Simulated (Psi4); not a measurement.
# SnH2Cl (SMILES [Cl][SnH2]): levels of theory compared

Wanted: a comparison of 4 runs (UN12-SX/STO-3G, UB2PLYP/def2-SVP, U-wB97X/def2-TZVP, USVWN5/def2-TZVP) of SnH2Cl. 

Program for the calculation: Psi4 1.11.

4 further runs of the same task are left out: 2 that didn't finish, 2 set aside as unsound or not needed.

## 1. The structure to begin with

The species is SnH2Cl (4 atoms), meant as a doublet with charge 0. SMILES: `[Cl][SnH2]`. The coordinates come from a PBE0-D4/def2-TZVP relaxation.

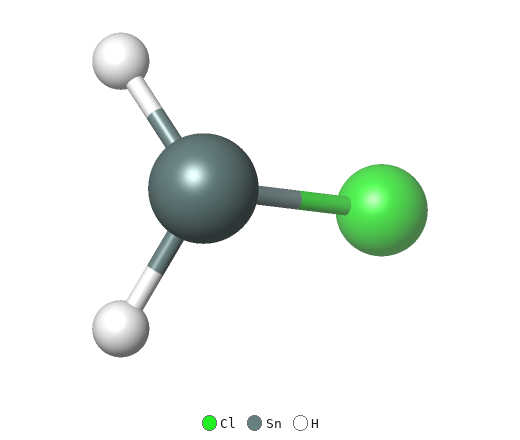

The structure, seen from a chosen angle (chlorine green, tin teal, hydrogen white).

## 2. The energy at UN12-SX/STO-3G (run 1)

input.inp

```
memory 1.6 GB

molecule {
  0 2
  Cl    -1.882600     0.398400    -0.585000
  Sn     0.380000    -0.179600    -0.397100
  H      0.412500    -1.500000     0.709600
  H      1.145500     1.221000     0.252100
  units angstrom
}

set globals {
  reference uks
  scf_type pk
  print 2
}

result, w = energy('n12-sx/STO-3G', return_wfn=True)
```

Launch:

```console
$ psi4 input.inp input.out -n 1
```

input.out:

```text
[...]
  Running in c1 symmetry.
[...]
  Nuclear repulsion =  228.427548484524550
[...]
  Multiplicity = 2
[...]
  Nalpha       = 35
  Nbeta        = 34
[...]
      Number of basis functions:        38
[...]
   @UKS iter   1: -6414.03042953987460   -2.07267e+00   1.06122e-02 ADIIS/DIIS
[...]
   @UKS iter   8: -6414.17605177368659   -1.64528e-08   2.38445e-07 DIIS
[...]
   @S^2 Observed:                7.507493688E-01
[...]
    Orbital Energies [Eh]
    ---------------------
    Alpha Occupied:
       1A   -1020.770581     2A   -148.356965     3A   -141.216320
       4A   -141.215838     5A   -141.215463     6A   -100.680049
       7A    -27.151368     8A    -24.522798     9A    -24.521343
      10A    -24.519939    11A    -16.502683    12A    -16.502448
      13A    -16.501547    14A    -16.500243    15A    -16.500203
      16A     -9.033852    17A     -6.895908    18A     -6.886213
      19A     -6.884826    20A     -4.001091    21A     -2.905773
      22A     -2.901174    23A     -2.898082    24A     -0.707487
      25A     -0.485321    26A     -0.482845    27A     -0.470440
      28A     -0.467494    29A     -0.466181    30A     -0.392384
      31A     -0.279470    32A     -0.269079    33A     -0.228858
      34A     -0.205397    35A     -0.125109
[...]
  @UKS Final Energy: -6414.17605177368659
   => Energetics <=
    Nuclear Repulsion Energy =            228.4275484845245501
    One-Electron Energy =               -9333.2168087288227980
    Two-Electron Energy =                2827.6790307242263225
    DFT Exchange-Correlation Energy =    -137.0658222536143001
    Empirical Dispersion Energy =           0.0000000000000000
    VV10 Nonlocal Energy =                  0.0000000000000000
    Total Energy =                      -6414.1760517736865950
[...]
 Multipole Moments:
 ------------------------------------------------------------------------------------
     Multipole            Electronic (a.u.)      Nuclear  (a.u.)        Total (a.u.)
 ------------------------------------------------------------------------------------
 L = 1.  Multiply by 2.5417464519 to convert [e a0] to [Debye]
 Dipole X            :          7.3003120           -6.0888612            1.2114508
 Dipole Y            :         -2.1910302            1.8543071           -0.3367231
 Dipole Z            :         -1.3334212            1.2720137           -0.0614075
 Magnitude           :                                                    1.2588751
[...]
```

It took 4.5 s on 1 thread of Intel Xeon Platinum 8259CL at 2.50GHz (Skylake/Cascade Lake), shared host; peak memory 0.26 GiB.

## 3. A single-point energy at UB2PLYP/def2-SVP (core potential, density fitting for correlation) (run 2)

run_ase.py

```python
import numpy as np
from ase.calculators.psi4 import Psi4
from ase import Atoms

atoms = Atoms(['Cl', 'Sn', 'H', 'H'], positions=[
    [-1.882600, 0.398400, -0.585000],
    [0.380000, -0.179600, -0.397100],
    [0.412500, -1.500000, 0.709600],
    [1.145500, 1.221000, 0.252100],
])
calc = Psi4(atoms=atoms, method='b2plyp', basis='def2-SVP', memory='1600MB', num_threads=1, charge=0, multiplicity=2, label='calc', reference='uks')
calc.psi4.set_options({'puream': True, 'e_convergence': 1e-09, 'd_convergence': 1e-08, 'scf_type': 'pk', 'dft_radial_points': 99, 'dft_spherical_points': 590, 'num_frozen_docc': 9, 'maxiter': 200})
atoms.calc = calc

print(f'energy: {atoms.get_potential_energy():.6f} eV')
```

Launch:

```console
$ python run_ase.py
```

calc.dat:

```text
[...]
    !!!  WARNING: ECP capability is in beta. Please check occupations closely.  !!!
[...]
  Running in c1 symmetry.
[...]
  Nuclear repulsion =  103.714349025972211
[...]
  Multiplicity = 2
[...]
  Nalpha       = 21
  Nbeta        = 20
[...]
    Number of basis functions: 54
[...]
   @UKS iter   1:  -675.00552500077742   -1.46014e+00   4.48624e-03 DIIS/ADIIS
[...]
   @UKS iter  13:  -675.03799659295623   -5.68434e-13   4.67757e-09 DIIS
[...]
   @S^2 Observed:                7.534723782E-01
[...]
    Orbital Energies [Eh]
    ---------------------
    Alpha Occupied:
       1A   -102.853776     2A     -9.886670     3A     -7.532131
       4A     -7.527448     5A     -7.526470     6A     -5.447342
       7A     -3.727338     8A     -3.724712     9A     -3.720768
      10A     -1.182003    11A     -1.177108    12A     -1.175907
      13A     -1.172885    14A     -1.171485    15A     -0.899719
      16A     -0.585894    17A     -0.416002    18A     -0.410201
      19A     -0.375486    20A     -0.354884    21A     -0.272375
    Alpha Virtual:
      22A      0.015905    23A      0.067426    24A      0.073992
      25A      0.190178    26A      0.247991    27A      0.255468
[...]
  @UKS Final Energy:  -675.03799659295623
   => Energetics <=
    Nuclear Repulsion Energy =            103.7143490259722114
    One-Electron Energy =               -1219.6452170321367703
    Two-Electron Energy =                 463.4038902971568632
    DFT Exchange-Correlation Energy =     -22.5110188839487577
    Empirical Dispersion Energy =           0.0000000000000000
    VV10 Nonlocal Energy =                  0.0000000000000000
    Total Energy =                       -675.0379965929563468
[...]
 Multipole Moments:
 ------------------------------------------------------------------------------------
     Multipole            Electronic (a.u.)      Nuclear  (a.u.)        Total (a.u.)
 ------------------------------------------------------------------------------------
 L = 1.  Multiply by 2.5417464519 to convert [e a0] to [Debye]
 Dipole X            :         33.4671327          -32.5021706            0.9649621
 Dipole Y            :         -8.9662111            8.6983584           -0.2678527
 Dipole Z            :          0.3002473           -0.3471962           -0.0469489
 Magnitude           :                                                    1.0025473
[...]
```

On the terminal:

```text
energy: -18370.813352 eV
```

Run time: 11 s. Hardware: 1 thread of Intel Xeon Platinum 8259CL at 2.50GHz (Skylake/Cascade Lake), shared host; peak memory 0.54 GiB.

## 4. Energy and forces at U-wB97X/def2-TZVP (core potential) (run 3)

input.dat

```
memory 1600 MB

molecule {
  0 2
  Cl
  Sn 1 r2
  H 2 r3 1 a3
  H 2 r4 3 a4 1 d4

  r2 = 2.342808
  r3 = 1.723165
  a3 = 104.99722
  r4 = 1.723117
  a4 = 111.86929
  d4 = 113.3375
  symmetry c1
  no_reorient
  no_com
}

set {
  basis                def2-TZVP
  reference            uks
  puream               true
  e_convergence        1e-09
  d_convergence        1e-08
  scf_type             pk
  dft_radial_points    99
  dft_spherical_points 590
  maxiter              200
}

result, w = gradient('wb97x', return_wfn=True)
```

Launch:

```console
$ psi4 -n 1 input.dat output.dat
```

output.dat, cut to the lines that bear on the results:

```text
[...]
    !!!  WARNING: ECP capability is in beta. Please check occupations closely.  !!!
[...]
  Running in c1 symmetry.
[...]
  Nuclear repulsion =  103.714346064033464
[...]
  Multiplicity = 2
[...]
  Nalpha       = 21
  Nbeta        = 20
[...]
    Number of basis functions: 99
[...]
 WARNING: Atomic UHF is not converging! Try casting from a smaller basis or call Rob at CCMST.
   -------------------------
[...]
   @UKS iter   1:  -675.65315302467855   -1.48793e+00   5.25060e-03 DIIS/ADIIS
[...]
   @UKS iter  13:  -675.74996520570676   -1.18234e-11   8.94939e-09 DIIS
[...]
   @S^2 Observed:                7.534435869E-01
[...]
  @UKS Final Energy:  -675.74996520570676
   => Energetics <=
    Nuclear Repulsion Energy =            103.7143460640334638
    One-Electron Energy =               -1219.9192719871061854
    Two-Electron Energy =                 474.9036957845808047
    DFT Exchange-Correlation Energy =     -34.4487350672147272
    Empirical Dispersion Energy =           0.0000000000000000
    VV10 Nonlocal Energy =                  0.0000000000000000
    Total Energy =                       -675.7499652057067578
[...]
 Multipole Moments:
 ------------------------------------------------------------------------------------
     Multipole            Electronic (a.u.)      Nuclear  (a.u.)        Total (a.u.)
 ------------------------------------------------------------------------------------
 L = 1.  Multiply by 2.5417464519 to convert [e a0] to [Debye]
 Dipole X            :          2.1172256           -2.0438699            0.0733557
 Dipole Y            :          1.2697637           -1.2257496            0.0440141
 Dipole Z            :         34.5493562          -33.5632720            0.9860841
 Magnitude           :                                                    0.9897880
[...]
  -Total Gradient:
     Atom            X                  Y                   Z
    ------   -----------------  -----------------  -----------------
       1       -0.000008569587    -0.000004154547    -0.000932598973
       2        0.000981193616     0.000599008241     0.001377410466
       3        0.000057923317    -0.000869904634     0.000207817397
       4       -0.000730059416     0.000455477506     0.000203347421
[...]
```

Run time: 44 s. Hardware: 1 thread of Intel Xeon Platinum 8259CL at 2.50GHz (Skylake/Cascade Lake), shared host; peak memory 0.77 GiB.

## 5. A single-point energy at USVWN5/def2-TZVP (core potential) (run 4)

calc.in

```
memory 1600 mb

molecule system {
  0 2
  Cl    -1.882600     0.398400    -0.585000
  Sn     0.380000    -0.179600    -0.397100
  H      0.412500    -1.500000     0.709600
  H      1.145500     1.221000     0.252100
  symmetry c1
  no_reorient
  no_com
}

set globals {
  basis def2-TZVP
  reference uks
  puream true
  e_convergence 1e-09
  d_convergence 1e-08
  scf_type pk
  dft_radial_points 99
  dft_spherical_points 590
  maxiter 200
}

energy("scf", dft_functional={"name": "SVWN5", "x_functionals": {"LDA_X": {}}, "c_functionals": {"LDA_C_VWN": {}}})
print_variables()
```

Launch:

```console
$ psi4 -n 1 calc.in calc.out
```

calc.out:

```text
[...]
    !!!  WARNING: ECP capability is in beta. Please check occupations closely.  !!!
[...]
  Running in c1 symmetry.
[...]
  Nuclear repulsion =  103.714349025972211
[...]
  Multiplicity = 2
[...]
  Nalpha       = 21
  Nbeta        = 20
[...]
    Number of basis functions: 99
[...]
 WARNING: Atomic UHF is not converging! Try casting from a smaller basis or call Rob at CCMST.
   -------------------------
[...]
   @UKS iter   1:  -673.54374351252727   -7.44605e-01   7.99965e-03 ADIIS/DIIS
[...]
   @UKS iter  13:  -673.87831211709442   -1.02318e-12   3.29707e-09 DIIS
[...]
   @S^2 Observed:                7.508199314E-01
[...]
    Orbital Energies [Eh]
    ---------------------
    Alpha Occupied:
       1A   -100.285942     2A     -9.122910     3A     -6.979342
       4A     -6.973873     5A     -6.972416     6A     -4.907910
       7A     -3.292872     8A     -3.290597     9A     -3.287259
      10A     -0.967601    11A     -0.963477    12A     -0.962927
      13A     -0.960062    14A     -0.959341    15A     -0.729518
      16A     -0.482632    17A     -0.332390    18A     -0.327954
      19A     -0.294758    20A     -0.275112    21A     -0.205541
    Alpha Virtual:
      22A     -0.071150    23A     -0.027453    24A     -0.004048
      25A      0.062326    26A      0.068694    27A      0.083230
[...]
  @UKS Final Energy:  -673.87831211709442
   => Energetics <=
    Nuclear Repulsion Energy =            103.7143490259722114
    One-Electron Energy =               -1219.5905553436909941
    Two-Electron Energy =                 487.1152144269895530
    DFT Exchange-Correlation Energy =     -45.1173202263652016
    Empirical Dispersion Energy =           0.0000000000000000
    VV10 Nonlocal Energy =                  0.0000000000000000
    Total Energy =                       -673.8783121170944241
[...]
 Multipole Moments:
 ------------------------------------------------------------------------------------
     Multipole            Electronic (a.u.)      Nuclear  (a.u.)        Total (a.u.)
 ------------------------------------------------------------------------------------
 L = 1.  Multiply by 2.5417464519 to convert [e a0] to [Debye]
 Dipole X            :         42.5871039          -41.7368692            0.8502348
 Dipole Y            :         -5.0296079            4.8048176           -0.2247902
 Dipole Z            :         33.5103559          -33.4850021            0.0253538
 Magnitude           :                                                    0.8798140
[...]
```

Wall time 14 s (1 thread of Intel Xeon Platinum 8259CL at 2.50GHz (Skylake/Cascade Lake), shared host); peak memory 0.55 GiB.

## 6. The series

```
run                                                               level  core potential  frozen core orbitals   energy (Eh)  dipole moment (D)  HOMO energy (eV)  LUMO energy (eV)  wall time
  1                                                      UN12-SX/STO-3G            none                     0  -6414.176052               3.20             -3.40             -1.15      4.5 s
  2  UB2PLYP/def2-SVP (core potential, density fitting for correlation)            def2                     9   -675.114944                  –             -7.41             -2.41       11 s
  3                                  U-wB97X/def2-TZVP (core potential)            def2                     0   -675.749965               2.52             -8.67             -2.28       44 s
  4                                   USVWN5/def2-TZVP (core potential)            def2                     0   -673.878312               2.24             -5.59             -4.81       14 s
```

## 7. Outcome

```
                                 quantity          value
                      run 4: total energy  -673.87831 Eh
                     run 4: dipole moment         2.24 D
run 4: HOMO energy (highest over α and β)       -5.59 eV
 run 4: LUMO energy (lowest over α and β)       -4.81 eV
                              run 4: ⟨S²⟩          0.751
```

**Reading.** Over runs 1, 3, 4 the dipole moment (its size) runs from 2.24 D (USVWN5/def2-TZVP) to 3.20 D (UN12-SX/STO-3G). The two ends differ in method and basis and core potential. Totals of different functionals can't be ranked against each other. Some runs of one species differ in core potentials or relativity; totals across that change don't compare. In run 1 the basis is minimal, so the values are rough. In run 1 relativity is left out where basis or elements ask for it. All runs together took 74 s, the longest 44 s.
